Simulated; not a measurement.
ZnS: geometry relaxation (part 1 of 2)

System: ZnS (P6₃mc, 4 atoms in the cell).
Method: DFT, PBE, PAW with the program's default frozen-core files, scalar-relativistic, no spin polarisation.

Its volume is 0.55 times that of the source entry. It belongs to a series of runs on one base structure; here: shape and atoms relaxed at 0.55 of the volume.

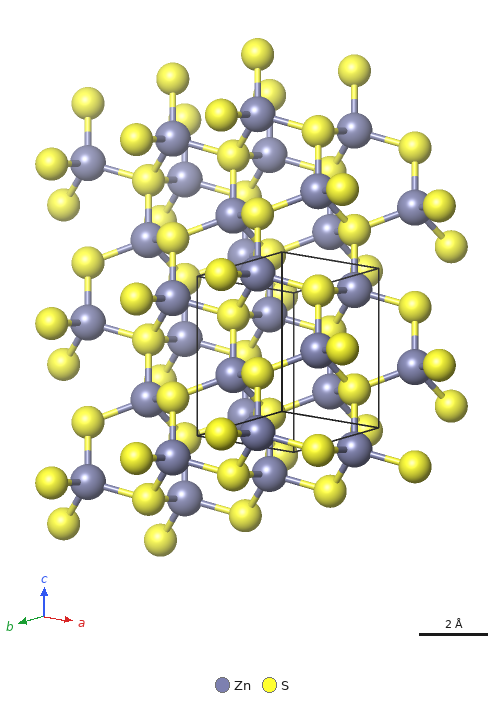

Fig. 1: The structure as given in the input (ball-and-stick view of the cell of the calculation, repeated 2 × 3 × 2, seen at an oblique angle; bonded neighbours outside the cell are drawn too). Near neighbours in the crystal (not all of them lie inside the picture): Zn has 4 S at 1.93 Å; S has 4 Zn at 1.93 Å.

### Input file
```yaml
crystal:
  lattice:
    - [3.1504413214, 0.0, 0.0]
    - [-1.5752206607, 2.7283622174, 0.0]
    - [0.0, 0.0, 5.1662488374]
  atoms:
    - { symbol: Zn, position: [0.3333333333, 0.6666666667, 0.0007270294] }
    - { symbol: Zn, position: [0.6666666667, 0.3333333333, 0.5007270294] }
    - { symbol: S, position: [0.3333333333, 0.6666666667, 0.3752729706] }
    - { symbol: S, position: [0.6666666667, 0.3333333333, 0.8752729706] }
kpoints:
  mp_grid: { grid: [10, 10, 6] }
scf:
  occupations: { method: fermi_dirac, width: 0.05 }
hamiltonian:
  xc: pbe
  pseudopotentials: { kind: paw }
output:
  forces: true
  stress: true
relax:
  f_tol: 0.005
  max_steps: 30
  cell: { stress_tol: 0.43, fix: [volume] }
```

Command:
```bash
dft run input.yaml --threads 1 --pin off --max-ram 3072MiB --backend cpu --events-out ev --progress --plain --runs-dir out
```

### What the program printed
```
Engine: dft, x86_64-unknown-linux-gnu
Pseudopotentials: kind: paw
Pseudopotential: Zn, paw, valence charge 12, recommended cutoff 420 eV (normal), Zn.paw
Pseudopotential: S, paw, valence charge 6, recommended cutoff 420 eV (normal), S.paw
Functional definition: PBE
  parameter kappa = 0.804
  parameter beta = 0.06672455060314922
  exchange = pbe_x(kappa = kappa, mu = beta*pi^2/3)
  correlation = pbe_c(beta = beta)
Crystal: 4 atoms, lattice volume = 44.407 Å³
Basis set: ecut = 420 eV, 869 PW (Γ), exchange–correlation on 48×48×72 points (8 copies of the dense FFT grid, shifted against one another)
Bands: 22, of which v1, the nominal top of the filled ones, is band 18 counted from 1 (17 counted from 0)
Symmetry: 12 space group operations
Space group: P63mc (ITA 186), of the structure as read, at distance tolerance 3.5e-5 Å
k-points: 56 of 600 (time reversal used)
Non-local potential: Zn, projectors of the file, l = 0: 2, l = 1: 2, l = 2: 3, l = 3: 1
Non-local potential: S, projectors of the file, l = 0: 2, l = 1: 2, l = 2: 2
PAW form: soft (Blöchl's): semilocal exchange-correlation on the pseudo side does not see the compensation charge
PAW one-centre angular grid: Zn, 590 points (default); XC on 64 Gauss nodes
PAW one-centre angular grid: S, 110 points (default); XC on 64 Gauss nodes
Initial density: superposition of atomic densities (neutral atoms: chi_scale 0, normalization atom), corrected by the library's trained network
Initial wavefunctions: pseudopotential atomic-orbital guess
Functional: x = pbe(κ = 0.804, μ = 0.2195149727645171), c = pbe(β = 0.06672455060314922)
SCF iter   1: F=—  HF=-8435.237945 eV  |F-HF|=—  |Δ(HF+E_count)|=         —  Δρ=3.33e-3  dr2=2.54e-3  ethr=1.77e-3  ⟨swp⟩=6.0  Hψ=6526  notcnv=0
preconditioner: auto → Resta (q_TF=auto, 2.635 Å⁻¹)  ε∞=6.9  [insulator: Δε(μ)=1.585 eV  Ē_g=13.769 eV  σ=0.050 eV  W_gap=1.00  n_scr=22 (ndim 8)  ℏωp=33.4 eV  f_vac=0.000  D(μ)=0.00/eV (n_scr^D=0)  ε∞_Penn≈6.9]
SCF iter   2: F=—  HF=-8435.227143 eV  |F-HF|=—  |Δ(HF+E_count)|=   1.08e-2  Δρ=1.43e-3  dr2=4.93e-4  ethr=7.05e-6  ⟨swp⟩=2.0  Hψ=2649  notcnv=0
SCF iter   3: F=—  HF=-8435.227399 eV  |F-HF|=—  |Δ(HF+E_count)|=   2.56e-4  Δρ=9.97e-4  dr2=2.07e-4  ethr=1.37e-6  ⟨swp⟩=2.1  Hψ=2038  notcnv=0
SCF iter   4: F=—  HF=-8435.227681 eV  |F-HF|=—  |Δ(HF+E_count)|=   2.81e-4  Δρ=3.02e-4  dr2=2.37e-5  ethr=5.75e-7  ⟨swp⟩=2.1  Hψ=2169  notcnv=0
SCF iter   5: F=—  HF=-8435.227685 eV  |F-HF|=—  |Δ(HF+E_count)|=   4.21e-6  Δρ=9.20e-5  dr2=3.36e-6  ethr=6.57e-8  ⟨swp⟩=2.5  Hψ=2258  notcnv=0
SCF iter   6: F=-8435.227685 eV  HF=-8435.227685 eV  |F-HF|=8.90e-8  |Δ(HF+E_count)|=   4.07e-7  Δρ=1.94e-5  dr2=8.32e-8  ethr=2.78e-10  ⟨swp⟩=3.1  Hψ=5751  notcnv=0
SCF 1 converged in 6 iterations: F = -8435.227685 eV  dr2 = 8.32e-8
  greatest PAW one-centre occupation: 0.981 electrons in one spin orbital (limit 2), on the Zn atom at site 1 (counted from 0), in its partial waves of l = 2
relax step   1: F+E_penalty+E_count = -8435.22768527 eV  Δ(F+E_penalty+E_count) = +0.000e0 eV  max|allowed force component| = 3.417e-1 eV/Å  Δτ_max = 0.0000 Å  P = +154.706 GPa  Ω = 44.407 Å³  fix = [volume]  reactions: volume +154.706 GPa  (6 SCF iters, dr2 threshold 1.00e-7 eV, accepted)
Basis set: ecut = 420 eV, 881 PW (Γ), exchange–correlation on 48×48×72 points (8 copies of the dense FFT grid, shifted against one another)
Initial density: handed on by an earlier stage of this run
Initial wavefunctions: those handed on with the density
iter 1 solved again at ethr=2.51e-6 eV; its pass at ethr=3.10e-3 eV (dr2=9.04e-4 eV) is discarded
SCF iter   1: F=—  HF=-8435.267851 eV  |F-HF|=—  |Δ(HF+E_count)|=         —  Δρ=2.05e-3  dr2=8.95e-4  ethr=2.51e-6  ⟨swp⟩=2.0  Hψ=7998  notcnv=0
preconditioner: auto → Resta (q_TF=auto, 2.635 Å⁻¹)  ε∞=6.9  [insulator: Δε(μ)=1.369 eV  Ē_g=13.796 eV  σ=0.050 eV  W_gap=1.00  n_scr=22 (ndim 8)  ℏωp=33.4 eV  f_vac=0.000  D(μ)=0.00/eV (n_scr^D=0)  ε∞_Penn≈6.9]
SCF iter   2: F=—  HF=-8435.267655 eV  |F-HF|=—  |Δ(HF+E_count)|=   1.96e-4  Δρ=1.14e-3  dr2=2.98e-4  ethr=2.49e-6  ⟨swp⟩=1.0  Hψ=1232  notcnv=0
SCF iter   3: F=—  HF=-8435.267640 eV  |F-HF|=—  |Δ(HF+E_count)|=   1.47e-5  Δρ=2.45e-4  dr2=1.55e-5  ethr=8.27e-7  ⟨swp⟩=2.0  Hψ=2222  notcnv=0
SCF iter   4: F=—  HF=-8435.267634 eV  |F-HF|=—  |Δ(HF+E_count)|=   5.37e-6  Δρ=1.24e-4  dr2=3.73e-6  ethr=4.30e-8  ⟨swp⟩=2.0  Hψ=2131  notcnv=0
SCF iter   5: F=—  HF=-8435.267633 eV  |F-HF|=—  |Δ(HF+E_count)|=   1.14e-6  Δρ=4.82e-5  dr2=6.67e-7  ethr=1.03e-8  ⟨swp⟩=2.5  Hψ=2215  notcnv=0
SCF iter   6: F=-8435.267633 eV  HF=-8435.267633 eV  |F-HF|=2.78e-8  |Δ(HF+E_count)|=   1.36e-7  Δρ=1.23e-5  dr2=5.52e-8  ethr=1.11e-9  ⟨swp⟩=4.1  Hψ=4484  notcnv=0
SCF 2 converged in 6 iterations: F = -8435.267633 eV  dr2 = 5.52e-8
relax step   2: F+E_penalty+E_count = -8435.26763314 eV  Δ(F+E_penalty+E_count) = -3.995e-2 eV  max|allowed force component| = 6.204e-1 eV/Å  Δτ_max = 0.0146 Å  P = +154.161 GPa  Ω = 44.407 Å³  fix = [volume]  reactions: volume +154.161 GPa  (6 SCF iters, dr2 threshold 4.00e-7 eV, accepted)
iter 1 solved again at ethr=3.11e-6 eV; its pass at ethr=3.10e-3 eV (dr2=1.12e-3 eV) is discarded
SCF iter   1: F=—  HF=-8435.326347 eV  |F-HF|=—  |Δ(HF+E_count)|=         —  Δρ=2.34e-3  dr2=1.05e-3  ethr=3.11e-6  ⟨swp⟩=2.0  Hψ=8207  notcnv=0
preconditioner: auto → Resta (q_TF=auto, 2.635 Å⁻¹)  ε∞=6.9  [insulator: Δε(μ)=1.118 eV  Ē_g=13.791 eV  σ=0.050 eV  W_gap=1.00  n_scr=22 (ndim 8)  ℏωp=33.4 eV  f_vac=0.000  D(μ)=0.00/eV (n_scr^D=0)  ε∞_Penn≈6.9]
SCF iter   2: F=—  HF=-8435.326191 eV  |F-HF|=—  |Δ(HF+E_count)|=   1.56e-4  Δρ=1.31e-3  dr2=3.64e-4  ethr=2.91e-6  ⟨swp⟩=1.0  Hψ=1232  notcnv=0
SCF iter   3: F=—  HF=-8435.326212 eV  |F-HF|=—  |Δ(HF+E_count)|=   2.08e-5  Δρ=1.60e-4  dr2=6.23e-6  ethr=1.01e-6  ⟨swp⟩=2.0  Hψ=2229  notcnv=0
SCF iter   4: F=—  HF=-8435.326212 eV  |F-HF|=—  |Δ(HF+E_count)|=   1.73e-7  Δρ=8.91e-5  dr2=2.27e-6  ethr=1.73e-8  ⟨swp⟩=2.0  Hψ=2225  notcnv=0
SCF iter   5: F=—  HF=-8435.326211 eV  |F-HF|=—  |Δ(HF+E_count)|=   8.79e-7  Δρ=4.36e-5  dr2=4.83e-7  ethr=6.32e-9  ⟨swp⟩=2.0  Hψ=2145  notcnv=0
SCF iter   6: F=-8435.326211 eV  HF=-8435.326211 eV  |F-HF|=2.72e-8  |Δ(HF+E_count)|=   2.04e-7  Δρ=1.20e-5  dr2=5.37e-8  ethr=1.11e-9  ⟨swp⟩=4.9  Hψ=4857  notcnv=0
SCF 3 converged in 6 iterations: F = -8435.326211 eV  dr2 = 5.37e-8
relax step   3: F+E_penalty+E_count = -8435.32621120 eV  Δ(F+E_penalty+E_count) = -5.858e-2 eV  max|allowed force component| = 7.044e-1 eV/Å  Δτ_max = 0.0177 Å  P = +153.176 GPa  Ω = 44.407 Å³  energy of the carried Pulay correction = +7.612e-17 eV  fix = [volume]  reactions: volume +153.176 GPa  (6 SCF iters, dr2 threshold 4.00e-7 eV, accepted)
Basis set: ecut = 420 eV, 871 PW (Γ), exchange–correlation on 48×48×72 points (8 copies of the dense FFT grid, shifted against one another)
iter 1 solved again at ethr=4.04e-5 eV; its pass at ethr=3.10e-3 eV (dr2=1.45e-2 eV) is discarded
SCF iter   1: F=—  HF=-8435.556280 eV  |F-HF|=—  |Δ(HF+E_count)|=         —  Δρ=8.24e-3  dr2=1.44e-2  ethr=4.04e-5  ⟨swp⟩=1.8  Hψ=8888  notcnv=0
preconditioner: auto → none  [insulator: Δε(μ)=0.289 eV  Ē_g=13.686 eV  σ=0.050 eV  W_gap=0.88  n_scr=10 (ndim 8)  ℏωp=33.4 eV  f_vac=0.000  D(μ)=0.03/eV (n_scr^D=0)  ε∞_Penn≈7.0]
SCF iter   2: F=—  HF=-8435.553870 eV  |F-HF|=—  |Δ(HF+E_count)|=   2.41e-3  Δρ=3.74e-3  dr2=1.83e-3  ethr=4.01e-5  ⟨swp⟩=2.5  Hψ=2023  notcnv=0
SCF iter   3: F=—  HF=-8435.554220 eV  |F-HF|=—  |Δ(HF+E_count)|=   3.50e-4  Δρ=7.60e-4  dr2=7.56e-5  ethr=5.08e-6  ⟨swp⟩=2.1  Hψ=2202  notcnv=0
SCF iter   4: F=—  HF=-8435.553951 eV  |F-HF|=—  |Δ(HF+E_count)|=   2.69e-4  Δρ=1.10e-4  dr2=2.70e-6  ethr=2.10e-7  ⟨swp⟩=2.6  Hψ=2296  notcnv=0
SCF iter   5: F=—  HF=-8435.553951 eV  |F-HF|=—  |Δ(HF+E_count)|=   8.47e-7  Δρ=9.27e-5  dr2=2.15e-6  ethr=1.11e-9  ⟨swp⟩=6.0  Hψ=6375  notcnv=0
SCF iter   6: F=-8435.553951 eV  HF=-8435.553951 eV  |F-HF|=3.02e-9  |Δ(HF+E_count)|=   8.37e-7  Δρ=1.82e-5  dr2=5.70e-8  ethr=1.11e-9  ⟨swp⟩=4.0  Hψ=6552  notcnv=0
SCF 4 converged in 6 iterations: F = -8435.553951 eV  dr2 = 5.70e-8
  greatest PAW one-centre occupation: 0.982 electrons in one spin orbital (limit 2), on the Zn atom at site 1 (counted from 0), in its partial waves of l = 2
relax step   4: F+E_penalty+E_count = -8435.55395052 eV  Δ(F+E_penalty+E_count) = -2.277e-1 eV  max|allowed force component| = 5.202e-1 eV/Å  Δτ_max = 0.0619 Å  P = +147.535 GPa  Ω = 44.407 Å³  fix = [volume]  reactions: volume +147.535 GPa  (6 SCF iters, dr2 threshold 4.00e-7 eV, accepted)
Basis set: ecut = 420 eV, 835 PW (Γ), exchange–correlation on 48×48×72 points (8 copies of the dense FFT grid, shifted against one another)
iter 1 solved again at ethr=5.24e-5 eV; its pass at ethr=3.10e-3 eV (dr2=1.89e-2 eV) is discarded
SCF iter   1: F=—  HF=-8435.691745 eV  |F-HF|=—  |Δ(HF+E_count)|=         —  Δρ=8.18e-3  dr2=1.89e-2  ethr=5.24e-5  ⟨swp⟩=2.1  Hψ=9346  notcnv=0
preconditioner: auto → Kerker (q_TF=auto, 2.635 Å⁻¹)  [metal: Δε(μ)=0.035 eV  Ē_g=13.485 eV  σ=0.050 eV  W_gap=0.17  n_scr=10 (ndim 8)  ℏωp=33.4 eV  f_vac=0.000  D(μ)=0.21/eV (n_scr^D=0)]
SCF iter   2: F=—  HF=-8435.689152 eV  |F-HF|=—  |Δ(HF+E_count)|=   2.59e-3  Δρ=4.86e-3  dr2=7.59e-3  ethr=5.24e-5  ⟨swp⟩=1.0  Hψ=1232  notcnv=0
SCF iter   3: F=—  HF=-8435.687620 eV  |F-HF|=—  |Δ(HF+E_count)|=   1.53e-3  Δρ=9.38e-4  dr2=2.55e-4  ethr=2.11e-5  ⟨swp⟩=2.1  Hψ=2313  notcnv=0
SCF iter   4: F=—  HF=-8435.686744 eV  |F-HF|=—  |Δ(HF+E_count)|=   8.77e-4  Δρ=7.53e-4  dr2=1.24e-4  ethr=7.09e-7  ⟨swp⟩=3.2  Hψ=2987  notcnv=0
SCF iter   5: F=—  HF=-8435.686675 eV  |F-HF|=—  |Δ(HF+E_count)|=   6.89e-5  Δρ=1.40e-4  dr2=1.25e-5  ethr=3.43e-7  ⟨swp⟩=3.0  Hψ=2838  notcnv=0
SCF iter   6: F=—  HF=-8435.686676 eV  |F-HF|=—  |Δ(HF+E_count)|=   8.24e-7  Δρ=7.00e-5  dr2=1.04e-6  ethr=3.46e-8  ⟨swp⟩=2.2  Hψ=2192  notcnv=0
SCF iter   7: F=-8435.686677 eV  HF=-8435.686677 eV  |F-HF|=3.39e-9  |Δ(HF+E_count)|=   9.32e-7  Δρ=1.15e-5  dr2=4.95e-8  ethr=1.11e-9  ⟨swp⟩=5.0  Hψ=5475  notcnv=0
SCF 5 converged in 7 iterations: F = -8435.686677 eV  dr2 = 4.95e-8
  greatest PAW one-centre occupation: 0.983 electrons in one spin orbital (limit 2), on the Zn atom at site 0 (counted from 0), in its partial waves of l = 2
relax step   5: F+E_penalty+E_count = -8435.68667675 eV  Δ(F+E_penalty+E_count) = -1.327e-1 eV  max|allowed force component| = 1.983e0 eV/Å  Δτ_max = 0.0505 Å  P = +139.206 GPa  Ω = 44.407 Å³  fix = [volume]  reactions: volume +139.206 GPa  (7 SCF iters, dr2 threshold 4.00e-7 eV, accepted)
Basis set: ecut = 420 eV, 861 PW (Γ), exchange–correlation on 48×48×72 points (8 copies of the dense FFT grid, shifted against one another)
iter 1 solved again at ethr=2.50e-5 eV; its pass at ethr=3.10e-3 eV (dr2=9.01e-3 eV) is discarded
SCF iter   1: F=—  HF=-8435.853665 eV  |F-HF|=—  |Δ(HF+E_count)|=         —  Δρ=5.44e-3  dr2=9.45e-3  ethr=2.50e-5  ⟨swp⟩=2.6  Hψ=9578  notcnv=0
preconditioner: auto → none  [insulator: Δε(μ)=0.132 eV  Ē_g=13.337 eV  σ=0.050 eV  W_gap=0.53  n_scr=10 (ndim 8)  ℏωp=33.4 eV  f_vac=0.000  D(μ)=0.40/eV (n_scr^D=2)  ε∞_Penn≈7.3]
SCF iter   2: F=—  HF=-8435.850608 eV  |F-HF|=—  |Δ(HF+E_count)|=   3.06e-3  Δρ=1.73e-3  dr2=7.69e-4  ethr=2.50e-5  ⟨swp⟩=2.1  Hψ=2268  notcnv=0
SCF iter   3: F=—  HF=-8435.850396 eV  |F-HF|=—  |Δ(HF+E_count)|=   2.12e-4  Δρ=8.88e-4  dr2=1.73e-4  ethr=2.14e-6  ⟨swp⟩=2.0  Hψ=2223  notcnv=0
SCF iter   4: F=—  HF=-8435.849230 eV  |F-HF|=—  |Δ(HF+E_count)|=   1.17e-3  Δρ=1.77e-4  dr2=7.67e-6  ethr=4.80e-7  ⟨swp⟩=2.1  Hψ=2197  notcnv=0
SCF iter   5: F=—  HF=-8435.849229 eV  |F-HF|=—  |Δ(HF+E_count)|=   1.38e-6  Δρ=5.49e-5  dr2=5.82e-7  ethr=2.13e-8  ⟨swp⟩=3.0  Hψ=2832  notcnv=0
SCF iter   6: F=-8435.849229 eV  HF=-8435.849229 eV  |F-HF|=2.20e-8  |Δ(HF+E_count)|=   3.39e-7  Δρ=1.13e-5  dr2=2.66e-8  ethr=1.11e-9  ⟨swp⟩=5.0  Hψ=5463  notcnv=0
SCF 6 converged in 6 iterations: F = -8435.849229 eV  dr2 = 2.66e-8
relax step   6: F+E_penalty+E_count = -8435.84922911 eV  Δ(F+E_penalty+E_count) = -1.626e-1 eV  max|allowed force component| = 6.074e-2 eV/Å  Δτ_max = 0.0060 Å  P = +132.455 GPa  Ω = 44.407 Å³  fix = [volume]  reactions: volume +132.455 GPa  (6 SCF iters, dr2 threshold 4.00e-7 eV, accepted)
Basis set: ecut = 420 eV, 873 PW (Γ), exchange–correlation on 48×48×72 points (8 copies of the dense FFT grid, shifted against one another)
iter 1 solved again at ethr=1.63e-5 eV; its pass at ethr=3.10e-3 eV (dr2=5.86e-3 eV) is discarded
SCF iter   1: F=—  HF=-8435.850806 eV  |F-HF|=—  |Δ(HF+E_count)|=         —  Δρ=4.08e-3  dr2=5.29e-3  ethr=1.63e-5  ⟨swp⟩=3.4  Hψ=9812  notcnv=0
preconditioner: auto → Kerker (q_TF=auto, 2.635 Å⁻¹)  [metal: Δε(μ)=0.057 eV  Ē_g=13.162 eV  σ=0.050 eV  W_gap=0.27  n_scr=10 (ndim 8)  ℏωp=33.4 eV  f_vac=0.000  D(μ)=0.36/eV (n_scr^D=2)]
SCF iter   2: F=—  HF=-8435.849830 eV  |F-HF|=—  |Δ(HF+E_count)|=   9.76e-4  Δρ=2.37e-3  dr2=2.01e-3  ethr=1.47e-5  ⟨swp⟩=1.0  Hψ=1232  notcnv=0
SCF iter   3: F=—  HF=-8435.849342 eV  |F-HF|=—  |Δ(HF+E_count)|=   4.88e-4  Δρ=3.66e-4  dr2=3.93e-5  ethr=5.59e-6  ⟨swp⟩=2.1  Hψ=2225  notcnv=0
SCF iter   4: F=—  HF=-8435.848263 eV  |F-HF|=—  |Δ(HF+E_count)|=   1.08e-3  Δρ=3.79e-4  dr2=4.69e-5  ethr=1.09e-7  ⟨swp⟩=3.5  Hψ=2978  notcnv=0
SCF iter   5: F=—  HF=-8435.848249 eV  |F-HF|=—  |Δ(HF+E_count)|=   1.49e-5  Δρ=1.28e-4  dr2=5.87e-6  ethr=1.09e-7  ⟨swp⟩=3.3  Hψ=2995  notcnv=0
SCF iter   6: F=-8435.848247 eV  HF=-8435.848247 eV  |F-HF|=8.36e-8  |Δ(HF+E_count)|=   1.17e-6  Δρ=2.36e-5  dr2=1.74e-7  ethr=1.11e-9  ⟨swp⟩=5.0  Hψ=7535  notcnv=0
SCF 7 converged in 6 iterations: F = -8435.848247 eV  dr2 = 1.74e-7
relax step   7: F+E_penalty+E_count = -8435.84824748 eV  Δ(F+E_penalty+E_count) = +9.816e-4 eV  max|allowed force component| = 4.673e-1 eV/Å  Δτ_max = 0.0178 Å  P = +126.884 GPa  Ω = 44.407 Å³  energy of the carried Pulay correction = +2.537e-17 eV  fix = [volume]  (6 SCF iters, dr2 threshold 4.00e-7 eV, rejected (line search))
iter 1 solved again at ethr=5.28e-6 eV; its pass at ethr=3.10e-3 eV (dr2=1.90e-3 eV) is discarded
SCF iter   1: F=—  HF=-8435.859468 eV  |F-HF|=—  |Δ(HF+E_count)|=         —  Δρ=2.32e-3  dr2=2.00e-3  ethr=5.28e-6  ⟨swp⟩=3.3  Hψ=9474  notcnv=0
preconditioner: auto → Kerker (q_TF=auto, 2.635 Å⁻¹)  [metal: Δε(μ)=0.055 eV  Ē_g=13.238 eV  σ=0.050 eV  W_gap=0.26  n_scr=10 (ndim 8)  ℏωp=33.4 eV  f_vac=0.000  D(μ)=0.39/eV (n_scr^D=2)]
SCF iter   2: F=—  HF=-8435.859062 eV  |F-HF|=—  |Δ(HF+E_count)|=   4.07e-4  Δρ=1.37e-3  dr2=7.57e-4  ethr=5.28e-6  ⟨swp⟩=1.0  Hψ=1232  notcnv=0
SCF iter   3: F=—  HF=-8435.858870 eV  |F-HF|=—  |Δ(HF+E_count)|=   1.92e-4  Δρ=2.98e-4  dr2=2.77e-5  ethr=2.10e-6  ⟨swp⟩=2.1  Hψ=2190  notcnv=0
SCF iter   4: F=—  HF=-8435.857701 eV  |F-HF|=—  |Δ(HF+E_count)|=   1.17e-3  Δρ=2.40e-4  dr2=1.22e-5  ethr=7.69e-8  ⟨swp⟩=3.8  Hψ=3244  notcnv=0
SCF iter   5: F=—  HF=-8435.857694 eV  |F-HF|=—  |Δ(HF+E_count)|=   7.16e-6  Δρ=4.98e-5  dr2=1.49e-6  ethr=3.38e-8  ⟨swp⟩=3.1  Hψ=2847  notcnv=0
SCF iter   6: F=—  HF=-8435.857694 eV  |F-HF|=—  |Δ(HF+E_count)|=   3.87e-7  Δρ=1.94e-5  dr2=7.37e-8  ethr=4.13e-9  ⟨swp⟩=2.2  Hψ=2220  notcnv=0
SCF iter   7: F=—  HF=-8435.857694 eV  |F-HF|=—  |Δ(HF+E_count)|=   6.88e-8  Δρ=3.84e-6  dr2=4.64e-9  ethr=2.05e-10  ⟨swp⟩=2.0  Hψ=2191  notcnv=0
SCF iter   8: F=-8435.857694 eV  HF=-8435.857694 eV  |F-HF|=8.73e-11  |Δ(HF+E_count)|=   1.57e-9  Δρ=7.48e-7  dr2=1.51e-10  ethr=8.22e-12  ⟨swp⟩=5.3  Hψ=5488  notcnv=0
SCF 8 converged in 8 iterations: F = -8435.857694 eV  dr2 = 1.51e-10
  greatest PAW one-centre occupation: 0.983 electrons in one spin orbital (limit 2), on the Zn atom at site 1 (counted from 0), in its partial waves of l = 2
relax step   8: F+E_penalty+E_count = -8435.85769372 eV  Δ(F+E_penalty+E_count) = -8.465e-3 eV  max|allowed force component| = 2.561e-2 eV/Å  Δτ_max = 0.0069 Å  P = +129.851 GPa  Ω = 44.407 Å³  energy of the carried Pulay correction = -1.269e-17 eV  fix = [volume]  reactions: volume +129.851 GPa  (8 SCF iters, accepted)
iter 1 solved again at ethr=3.01e-8 eV; its pass at ethr=3.10e-3 eV (dr2=1.08e-5 eV) is discarded
SCF iter   1: F=—  HF=-8435.859001 eV  |F-HF|=—  |Δ(HF+E_count)|=         —  Δρ=2.40e-4  dr2=1.43e-5  ethr=3.01e-8  ⟨swp⟩=4.2  Hψ=9158  notcnv=0
preconditioner: auto → Kerker (q_TF=auto, 2.635 Å⁻¹)  [metal: Δε(μ)=0.052 eV  Ē_g=13.228 eV  σ=0.050 eV  W_gap=0.26  n_scr=10 (ndim 8)  ℏωp=33.4 eV  f_vac=0.000  D(μ)=0.39/eV (n_scr^D=2)]
SCF iter   2: F=—  HF=-8435.857828 eV  |F-HF|=—  |Δ(HF+E_count)|=   1.17e-3  Δρ=1.26e-4  dr2=4.51e-6  ethr=3.01e-8  ⟨swp⟩=2.0  Hψ=2097  notcnv=0
SCF iter   3: F=—  HF=-8435.857827 eV  |F-HF|=—  |Δ(HF+E_count)|=   1.07e-6  Δρ=5.14e-5  dr2=6.28e-7  ethr=1.25e-8  ⟨swp⟩=2.0  Hψ=2176  notcnv=0
SCF iter   4: F=-8435.857827 eV  HF=-8435.857827 eV  |F-HF|=6.37e-8  |Δ(HF+E_count)|=   2.81e-7  Δρ=1.79e-5  dr2=1.34e-7  ethr=1.11e-9  ⟨swp⟩=5.8  Hψ=5810  notcnv=0
SCF 9 converged in 4 iterations: F = -8435.857827 eV  dr2 = 1.34e-7
```

Timing: the run behind this (4 atoms in its input) took 57 s of wall time on one thread of Intel Xeon Platinum 8375C (Ice Lake), with a peak memory of 0.4 GiB. The host was shared, so the time is rough. The program was a development build.
